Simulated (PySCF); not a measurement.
**C$_{7}$H$_{12}$ (SMILES CC1CC2(CC2)C1): density, localisation and related maps**

```yaml
atoms:
  - { symbol: C, position_ang: [2.4195, 0.0575, 0.5409] }
  - { symbol: C, position_ang: [1.2465, -0.4150, -0.2982] }
  - { symbol: C, position_ang: [0.2931, 0.6959, -0.7884] }
  - { symbol: C, position_ang: [-0.8387, 0.0264, -0.0269] }
  - { symbol: C, position_ang: [-2.2513, -0.1386, -0.4812] }
  - { symbol: C, position_ang: [-1.9380, 0.7014, 0.7251] }
  - { symbol: C, position_ang: [0.0873, -1.0620, 0.4900] }
  - { symbol: H, position_ang: [2.0729, 0.6899, 1.3554] }
  - { symbol: H, position_ang: [2.9501, -0.7924, 0.9659] }
  - { symbol: H, position_ang: [3.1176, 0.6289, -0.0679] }
  - { symbol: H, position_ang: [1.6087, -1.0479, -1.1103] }
  - { symbol: H, position_ang: [0.5481, 1.6915, -0.4264] }
  - { symbol: H, position_ang: [0.1548, 0.7396, -1.8680] }
  - { symbol: H, position_ang: [-2.5608, 0.3645, -1.3854] }
  - { symbol: H, position_ang: [-2.7318, -1.0937, -0.3275] }
  - { symbol: H, position_ang: [-2.2047, 0.3159, 1.6980] }
  - { symbol: H, position_ang: [-2.0357, 1.7736, 0.6390] }
  - { symbol: H, position_ang: [-0.1742, -2.0718, 0.1760] }
  - { symbol: H, position_ang: [0.2266, -1.0542, 1.5706] }
```

Geometry: GFN2-xTB.

Level of theory: PBE0/def2-SVPD, SCF density, gas phase in PySCF.

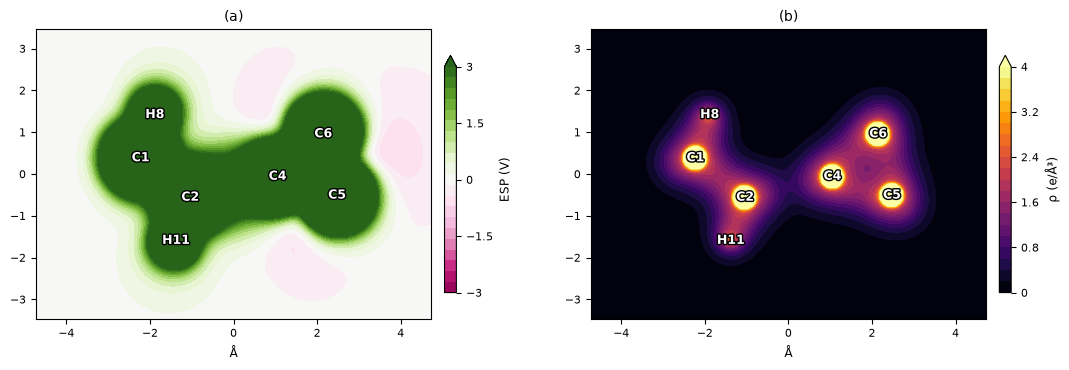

Figure 1. (a) electrostatic potential; (b) electron density on the plane of atoms C1, C2 and H11.

Describe what can be read from this map.

Answer.
- Atoms in the plane: C and H.
- C–C (1.49 Å): ρ at the midpoint is about 1.6 e/Å³.
- C–H (1.09 Å): ρ is about 1.9 e/Å³ halfway.
- C–C (1.52 Å): ρ is about 1.7 e/Å³ halfway.
- In this plane, outside the dense part of the molecule, the potential is most negative (−0.7 V) near C6.

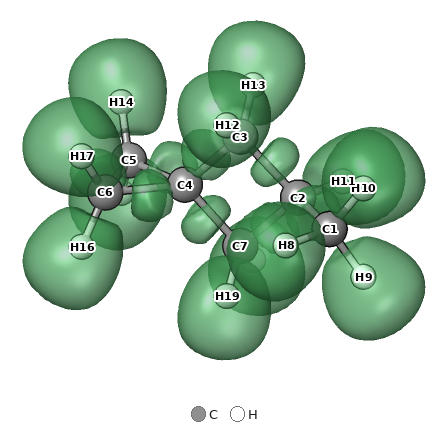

Figure 2. Isosurface of the ELF at 0.75 (green), seen at a tilt. Core shells and regions of very low density are left out.

Where are the electrons localised?

Answer. At this value the surface marks out eight regions between bonded C–C atoms (shared pairs) and twelve regions around hydrogen nuclei. Profiles from the grid: C–C (1.49 Å): the ELF peaks at about 0.90 between the atoms; localised, covalent bonding. C–H (1.08 Å): the ELF climbs to about 1 towards the hydrogen, as it does in any bond to H: an ordinary covalent bond to hydrogen.

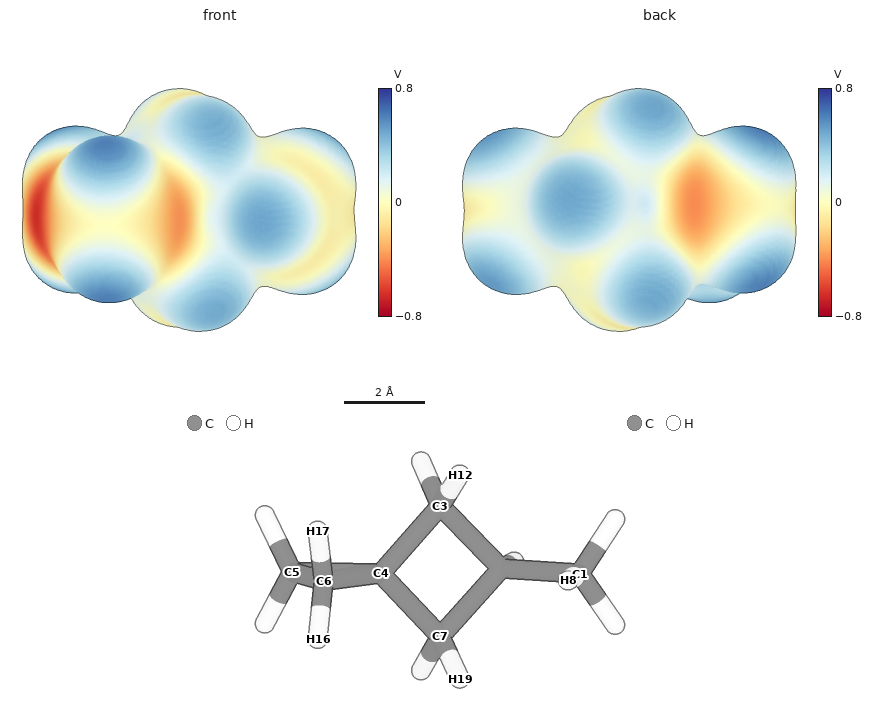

Figure 3. The molecular electrostatic potential painted on the density surface at 0.002 e/bohr³, seen from the front and from behind; the colour scale runs from red (negative) to blue (positive). The bare structure is drawn below in the same view.

Where is the surface potential most negative and most positive?

Answer. The most negative region (about −0.6 V) lies over C5 and C6, the most positive (about +0.6 V) over H14, H15, H16 and H17.

How polar is the molecule by this calculation?

Answer. Its dipole moment is 0.23 D.

Cost: the TDDFT PBE0/def2-SVPD run behind this (19 atoms in its input) needed 70 s of wall time on one thread of Arm Neoverse N1, with a peak memory of 0.97 GiB. The host was shared, so the time is rough.
